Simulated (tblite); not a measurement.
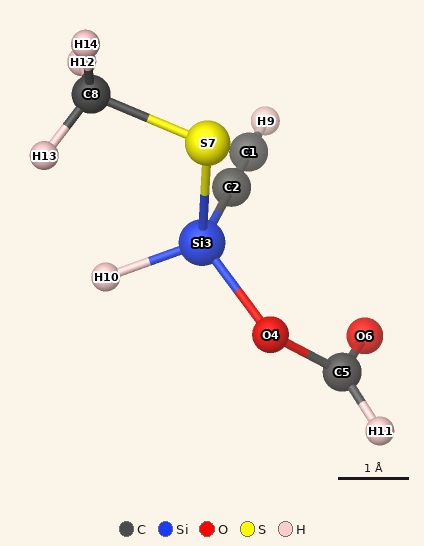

The structure as given in the input (ball-and-stick view, seen at a tilt; atoms are numbered from 1 in the order of the input).

## C4H6O2SSi: geometry relaxation (part 1 of 2)

C4H6O2SSi, computed with GFN2-xTB geometry optimisation, gas phase (tblite 0.8.0).

It belongs to a series of runs on one base structure; here: H on Si replaced by ethynyl.

**Input**
```
{"job": {"kind": "relax", "xc": "GFN2-xTB", "basis": "xTB"}, "charge": 0, "multiplicity": 1}
C     -1.184000     2.459700     0.376900
C     -0.788100     1.358400     0.451900
Si    -0.165600    -0.328900     0.619600
O     -1.354900    -1.538900     0.433200
C     -2.706500    -1.374200     0.214600
O     -3.184900    -0.209400     0.098000
S      1.412900    -0.683600    -0.816300
C      2.930000    -0.170500     0.061500
H     -1.568600     3.464700     0.309100
H      0.417600    -0.491700     1.969800
H     -3.345100    -2.238100     0.115700
H      2.783300     0.897500     0.279400
H      2.937900    -0.785600     1.001300
H      3.815400    -0.360000    -0.577100
```

The first line tells a small driver script what to run in tblite; the rest is the geometry in Å.

Launched with:
```bash
OMP_NUM_THREADS=1 python <driver script> task.json out
```

**The program's output**
```
step      E/eV     max force
  0    -671.88556    5.437
  1    -671.82585    8.136
  2    -672.31755    1.701
  3    -672.33567    1.782
  4    -672.38932    0.650
  5    -672.43146    0.702
  6    -672.45606    0.537
  7    -672.47256    0.333
  8    -672.48383    0.273
  9    -672.49544    0.425
 10    -672.50419    0.354
 11    -672.51103    0.207
 12    -672.51591    0.175
 13    -672.52031    0.179
 14    -672.52448    0.223
 15    -672.52797    0.211
 16    -672.53068    0.133
 17    -672.53278    0.125
 18    -672.53425    0.093
 19    -672.53517    0.090
 20    -672.53584    0.081
 21    -672.53653    0.098
 22    -672.53735    0.086
 23    -672.53823    0.103
 24    -672.53897    0.082
 25    -672.53955    0.065
 26    -672.54010    0.064
 27    -672.54078    0.086
 28    -672.54166    0.126
 29    -672.54280    0.137
 30    -672.54428    0.124
 31    -672.54623    0.138
 32    -672.54881    0.147
 33    -672.55196    0.194
 34    -672.55512    0.165
 35    -672.55761    0.220
 36    -672.55933    0.254
 37    -672.56140    0.236
 38    -672.56436    0.140
 39    -672.57098    0.148
 40    -672.57340    0.133
 41    -672.57627    0.144
 42    -672.57767    0.096
 43    -672.57900    0.268
 44    -672.58061    0.164
 45    -672.58269    0.130
 46    -672.58438    0.125
 47    -672.58790    0.252
 48    -672.59187    0.192
 49    -672.59515    0.521
 50    -672.60110    0.229
 51    -672.60434    0.324
 52    -672.60983    0.155
 53    -672.61357    0.196
 54    -672.61632    0.143
 55    -672.61849    0.177
 56    -672.61939    0.307
 57    -672.62232    0.090
 58    -672.62370    0.107
 59    -672.62509    0.106
 60    -672.62573    0.099
 61    -672.62731    0.087
 62    -672.62860    0.085
 63    -672.62980    0.123
 64    -672.63065    0.137
 65    -672.63138    0.092
 66    -672.63203    0.114
 67    -672.63261    0.063
 68    -672.63315    0.096
 69    -672.63370    0.111
 70    -672.63431    0.091
 71    -672.63498    0.062
 72    -672.63569    0.051
 73    -672.63633    0.059
 74    -672.63693    0.060
 75    -672.63756    0.062
 76    -672.63824    0.072
 77    -672.63888    0.068
 78    -672.63937    0.044
 79    -672.63971    0.045
 80    -672.63996    0.040
 81    -672.64019    0.061
 82    -672.64049    0.073
 83    -672.64093    0.065
 84    -672.64153    0.087
 85    -672.64213    0.072
 86    -672.64245    0.045
 87    -672.64256    0.051
 88    -672.64261    0.024
 89    -672.64265    0.014
 90    -672.64272    0.031
 91    -672.64282    0.043
 92    -672.64290    0.036
 93    -672.64295    0.020
 94    -672.64299    0.017
 95    -672.64304    0.029
 96    -672.64312    0.048
 97    -672.64327    0.065
 98    -672.64348    0.067
 99    -672.64367    0.046
100    -672.64376    0.025
101    -672.64381    0.017
102    -672.64384    0.017
103    -672.64389    0.019
104    -672.64394    0.030
105    -672.64398    0.038
106    -672.64402    0.043
107    -672.64405    0.041
108    -672.64412    0.026
109    -672.64422    0.027
110    -672.64433    0.025
111    -672.64442    0.025
112    -672.64451    0.024
113    -672.64466    0.027
114    -672.64489    0.044
115    -672.64509    0.038
116    -672.64517    0.029
117    -672.64519    0.028
118    -672.64520    0.004
```

**Trajectory as extended XYZ (Å, eV, eV/Å), 16 of the 119 frames kept, from step=0 to step=118**
```
14
Properties=species:S:1:pos:R:3:forces:R:3 step=0 energy=-671.88556
C    -1.1840    2.4597    0.3769   -1.5190   4.2080  -0.2900
C    -0.7881    1.3584    0.4519    0.8040  -2.3430   0.1410
Si   -0.1656   -0.3289    0.6196    0.1970  -1.4060   0.2820
O    -1.3549   -1.5389    0.4332   -1.8790   0.2830  -0.3020
C    -2.7065   -1.3742    0.2146    0.9560   5.3500  -0.1730
O    -3.1849   -0.2094    0.0980    1.4820  -4.4330   0.4670
S     1.4129   -0.6836   -0.8163   -0.2220  -0.3430  -0.4410
C     2.9300   -0.1705    0.0615   -0.3250  -0.2010   0.8110
H    -1.5686    3.4647    0.3091    0.3280  -0.8080   0.0270
H     0.4176   -0.4917    1.9698   -0.2840  -0.1750  -0.2850
H    -3.3451   -2.2381    0.1157    0.3910  -0.5250   0.1150
H     2.7833    0.8975    0.2794    0.4580  -0.4660   0.0260
H     2.9379   -0.7856    1.0013    0.3900   0.7420  -0.8510
H     3.8154   -0.3600   -0.5771   -0.7770   0.1150   0.4730
14
Properties=species:S:1:pos:R:3:forces:R:3 step=8 energy=-672.48383
C    -1.1928    2.4899    0.3733    0.0050   0.0240  -0.0110
C    -0.7916    1.3591    0.4551    0.0260   0.0890  -0.0050
Si   -0.1646   -0.3681    0.6052    0.1370   0.1340   0.0490
O    -1.3731   -1.4997    0.4183    0.1110   0.2320  -0.0910
C    -2.6531   -1.2800    0.2083   -0.0200  -0.0070   0.0320
O    -3.1956   -0.2235    0.1080    0.1300  -0.2030   0.0300
S     1.3784   -0.7432   -0.8433    0.0340  -0.0180   0.1460
C     2.8528   -0.1776    0.0761    0.1850   0.0170   0.0710
H    -1.5657    3.4709    0.3017    0.0070   0.0040  -0.0160
H     0.3682   -0.5562    1.9493   -0.0770  -0.1650  -0.0030
H    -3.1816   -2.2487    0.1450   -0.0280  -0.0040  -0.0200
H     2.8185    0.8844    0.3002   -0.2470  -0.0210  -0.0420
H     2.9805   -0.7459    0.9917   -0.1770  -0.0240   0.0380
H     3.7189   -0.3619   -0.5510   -0.0870  -0.0600  -0.1770
14
Properties=species:S:1:pos:R:3:forces:R:3 step=16 energy=-672.53068
C    -1.1887    2.5274    0.3667    0.0550  -0.0380   0.0130
C    -0.7519    1.4100    0.4665    0.0530   0.0200   0.0630
Si   -0.1360   -0.3271    0.6273   -0.0350   0.0320   0.0020
O    -1.3264   -1.4548    0.3662   -0.0270   0.1090  -0.0350
C    -2.6156   -1.2825    0.2016   -0.0500  -0.0300   0.0450
O    -3.1997   -0.2469    0.1268    0.0990  -0.0280   0.0220
S     1.3727   -0.7889   -0.8187   -0.1240  -0.0310   0.0370
C     2.8359   -0.1877    0.0786    0.0160   0.0110  -0.0050
H    -1.5771    3.5035    0.2844    0.0280  -0.0630  -0.0210
H     0.3307   -0.6513    1.9744   -0.0420   0.0510  -0.0730
H    -3.1185   -2.2641    0.1530   -0.0110  -0.0720  -0.0470
H     2.7417    0.8730    0.2834   -0.0180   0.0180  -0.0320
H     2.9524   -0.7402    1.0051    0.0120  -0.0060  -0.0170
H     3.6799   -0.3708   -0.5773    0.0440   0.0270   0.0470
14
Properties=species:S:1:pos:R:3:forces:R:3 step=24 energy=-672.53897
C    -1.1616    2.5376    0.3714    0.0070  -0.0050  -0.0040
C    -0.7112    1.4301    0.5056   -0.0190  -0.0190  -0.0390
Si   -0.1403   -0.3213    0.6298    0.0290  -0.0050   0.0180
O    -1.3221   -1.4453    0.3424   -0.0100   0.0320  -0.0170
C    -2.6145   -1.2929    0.1999   -0.0270  -0.0110   0.0080
O    -3.2079   -0.2614    0.1528    0.0090  -0.0110   0.0280
S     1.3615   -0.8159   -0.8049   -0.0490  -0.0350  -0.0560
C     2.8237   -0.1865    0.0735    0.0130   0.0110   0.0060
H    -1.5666    3.5029    0.2647    0.0430   0.0090   0.0070
H     0.3056   -0.6466    1.9769    0.0090  -0.0010   0.0490
H    -3.1011   -2.2825    0.1320   -0.0250  -0.0240  -0.0370
H     2.7092    0.8743    0.2628    0.0020   0.0260   0.0180
H     2.9464   -0.7331    1.0018    0.0160   0.0290   0.0390
H     3.6782   -0.3599   -0.5708    0.0020   0.0050  -0.0210
14
Properties=species:S:1:pos:R:3:forces:R:3 step=31 energy=-672.54623
C    -1.1104    2.5375    0.3715    0.0000   0.0390  -0.0360
C    -0.6811    1.4224    0.5090   -0.0030  -0.0140  -0.0360
Si   -0.1355   -0.3359    0.6483   -0.0570   0.0230  -0.0170
O    -1.3279   -1.4302    0.3091   -0.0090  -0.1360   0.0240
C    -2.6272   -1.3103    0.1971   -0.0130   0.0680  -0.0220
O    -3.2458   -0.2928    0.2299   -0.0150  -0.0360   0.0450
S     1.3552   -0.8571   -0.7910   -0.0760  -0.0090   0.0700
C     2.8033   -0.1735    0.0658    0.0660   0.0480   0.0520
H    -1.4920    3.5111    0.2494    0.0370  -0.0100   0.0240
H     0.2791   -0.6307    2.0163   -0.0040  -0.0480  -0.0460
H    -3.0921   -2.3064    0.0582    0.0490   0.0540  -0.0060
H     2.6683    0.8861    0.2425   -0.0310   0.0930  -0.0530
H     2.9480   -0.6829    1.0115    0.0120  -0.0710   0.0180
H     3.6574   -0.3377   -0.5798    0.0440  -0.0020  -0.0180
14
Properties=species:S:1:pos:R:3:forces:R:3 step=39 energy=-672.57098
C    -0.9667    2.5511    0.3382    0.0030   0.0060   0.0110
C    -0.6397    1.4016    0.4785   -0.0090  -0.0190   0.0100
Si   -0.1741   -0.3758    0.6860    0.0300   0.0510  -0.0560
O    -1.3557   -1.4478    0.2611    0.0490  -0.1370  -0.0290
C    -2.6599   -1.3587    0.1984   -0.0190   0.1210   0.0120
O    -3.3112   -0.3982    0.4711    0.0080  -0.1160   0.0050
S     1.3504   -0.9660   -0.6940   -0.0710   0.0420   0.0750
C     2.7676   -0.1132    0.0648    0.0050  -0.0250  -0.0130
H    -1.2642    3.5558    0.2290    0.0290  -0.0470  -0.0200
H     0.1928   -0.6486    2.0733   -0.0460  -0.0310  -0.0640
H    -3.0812   -2.3194   -0.1592   -0.0270   0.0990   0.0450
H     2.5589    0.9478    0.1559   -0.0130  -0.0410   0.0360
H     2.9719   -0.5601    1.0330    0.0060   0.0890  -0.0040
H     3.6104   -0.2689   -0.5981    0.0530   0.0070  -0.0080
14
Properties=species:S:1:pos:R:3:forces:R:3 step=47 energy=-672.58790
C    -0.8468    2.5507    0.3253    0.0140  -0.0390  -0.0450
C    -0.6160    1.3781    0.4676   -0.0080   0.0130  -0.0030
Si   -0.2120   -0.4114    0.6971    0.1020  -0.0070  -0.0520
O    -1.3686   -1.4751    0.1879   -0.0400  -0.0160  -0.0540
C    -2.6745   -1.3958    0.2086   -0.1300   0.2110   0.0110
O    -3.3228   -0.5089    0.6768    0.1620  -0.1890  -0.0410
S     1.3556   -1.0430   -0.6130    0.0440   0.0480   0.1050
C     2.7419   -0.0677    0.0584   -0.0530   0.0700   0.0530
H    -1.0628    3.5722    0.1861    0.0020  -0.0390   0.0180
H     0.0805   -0.6835    2.0974   -0.0160  -0.0270   0.0270
H    -3.1085   -2.2767   -0.3002   -0.0390   0.0130   0.0680
H     2.4551    0.9778    0.1015    0.0350   0.0260  -0.0960
H     2.9954   -0.4063    1.0589   -0.0140  -0.1010  -0.0630
H     3.5826   -0.2108   -0.6144   -0.0580   0.0350   0.0710
14
Properties=species:S:1:pos:R:3:forces:R:3 step=55 energy=-672.61849
C    -0.6844    2.5005    0.2815    0.0300   0.0400  -0.0610
C    -0.5862    1.3146    0.4515    0.0940  -0.1020  -0.0110
Si   -0.2551   -0.4871    0.6933   -0.0360  -0.0640  -0.0510
O    -1.3930   -1.4676   -0.0193   -0.0670   0.0420   0.0230
C    -2.6800   -1.4139    0.2165    0.0530  -0.0800   0.0020
O    -3.2186   -0.6658    0.9705   -0.0340   0.1250   0.1200
S     1.4071   -1.1328   -0.4753    0.0020   0.0190   0.0260
C     2.6935    0.0312    0.0747    0.0140   0.0160  -0.0570
H    -0.7844    3.5334    0.1163   -0.0610   0.0620   0.0190
H    -0.1381   -0.7836    2.1154   -0.0010  -0.0340  -0.0210
H    -3.2220   -2.1716   -0.3748    0.0460  -0.0240  -0.0590
H     2.3255    1.0491    0.0021   -0.0290  -0.0230   0.0570
H     3.0057   -0.2019    1.0866   -0.0770   0.0160   0.0380
H     3.5293   -0.1049   -0.6011    0.0660   0.0060  -0.0260
```

Cost: the GFN2-xTB geometry optimisation behind this (14 atoms in its input) took 1.5 s (wall time) on one thread of Arm Neoverse N1, with a peak memory of 0.18 GiB. The host was shared with other jobs, which can slow a run.
